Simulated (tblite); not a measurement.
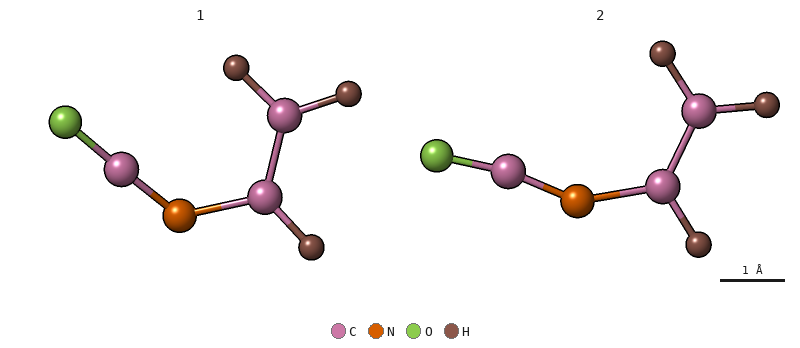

Two geometries of C₃H₃NO, drawn at one scale. One is the start of a relaxation, the other its converged end. The picture is a ball-and-stick view, seen face on.

These are results of tblite 0.8.0, GFN2-xTB geometry optimisation, gas phase, not measurements. 

### Which of the two is the end point?

Structure 2 is the relaxed one. The energy falls by 84.0 kJ/mol in 44 geometry steps. The largest move after the best rigid fit is that of the O atom, 0.77 Å. By element the largest moves are O 0.77 Å, H 0.51 Å, N 0.47 Å, C 0.24 Å. Among the contacts that change: C–O 1.237 → 1.158 Å, C–N 1.250 → 1.191 Å, C–N 1.410 → 1.367 Å, C–H 1.092 → 1.074 Å. Among the angles between lasting bonds that change: C–N–C 120.7° → 147.2°, N–C–H 121.2° → 112.0°, N–C–O 178.3° → 169.2°. Groups turn about C–N by about 30°. The run took 0.13 s on 1 thread of Arm Neoverse V1 (shared host).
